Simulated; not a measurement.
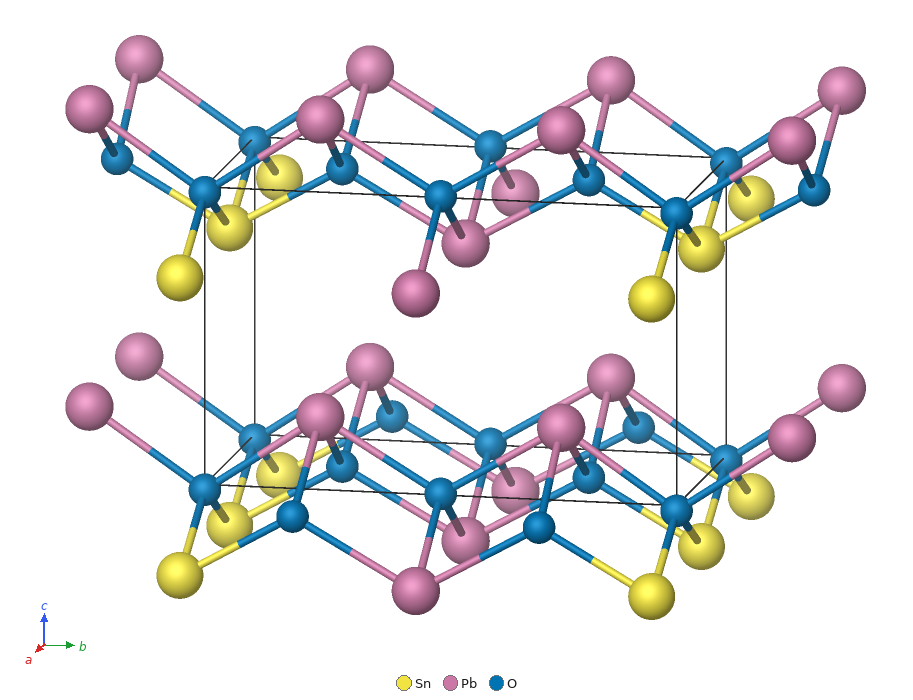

The crystal in a ball-and-stick representation, seen slightly off an axis. Atoms at the boundary of the conventional unit cell (the box) are drawn once for each face, edge or corner they touch. Neighbours across the faces are drawn wherever a bond reaches them.

SnPb$_{3}$O$_{4}$, space group Pmm2 (No. 25), a = 3.926 Å, b = 7.858 Å, c = 4.961 Å, α = 90.00°, β = 90.00°, γ = 90.00°. Provenance: a structure type filled with these elements by a generator (whether the compound takes this form wasn't checked). Earlier steps of the study may have refined or changed the cell and positions. It was run through an electronic-structure code as a DFT input.

This one geometry was computed with an electronic-structure code (DFT, plane waves, PAW) at five levels of theory: r2SCAN, HSE06, PBE, PBE with spin-orbit coupling and PBE0.

**Which level gives the highest pressure at this volume, and what does that say about its equilibrium volume?**

Highest: PBE (4.7 GPa) and PBE with spin-orbit coupling (4.5 GPa), which points to the largest equilibrium volume. Lowest, with the smallest volume: HSE06 (0.7 GPa) and PBE0 (0.6 GPa). Levels within 0.5 GPa of each other can't be told apart.

**How does the band gap change with the level of theory?**

PBE with spin-orbit coupling: a gap of 0.66 eV, indirect; PBE: a gap of 0.78 eV, indirect; r2SCAN: a gap of 1.07 eV, indirect; HSE06: a gap of 1.37 eV, indirect; PBE0: a gap of 2.03 eV, indirect.

**Collect the results in a table.**

| level | cutoff (eV) | k-mesh of the run's cell | gap (eV) | pressure (GPa) |
| --- | --- | --- | --- | --- |
| r2SCAN | 500 | 6×4×6 | 1.07 | 1.2 |
| HSE06 | 420 | 4×2×4 | 1.37 | 0.7 |
| PBE | 420 | 6×4×6 | 0.78 | 4.7 |
| PBE with spin-orbit coupling | 420 | 6×4×6 | 0.66 | 4.5 |
| PBE0 | 420 | 4×2×4 | 2.03 | 0.6 |

Gaps are taken on the k-mesh, the band path or extra points of each run.

Timing: 5 timed runs behind this (inputs of 8 atoms) needed 22 s to 2.2 min of wall time each (median 31 s), on 2 threads of AMD EPYC 7R13 (Zen 3), plus one NVIDIA H100 GPU for 3 of the runs. For example: r2SCAN single point, 29 s on 2 threads; PBE band structure, 31 s on 2 threads; HSE06 single point, 50 s on one NVIDIA H100 GPU, with 2 threads; PBE0 single point, 2.2 min on one NVIDIA H100 GPU, with 2 threads. The times give a sense of scale, and aren't a controlled comparison. The hosts were shared, so the times are rough. The program was a development build.
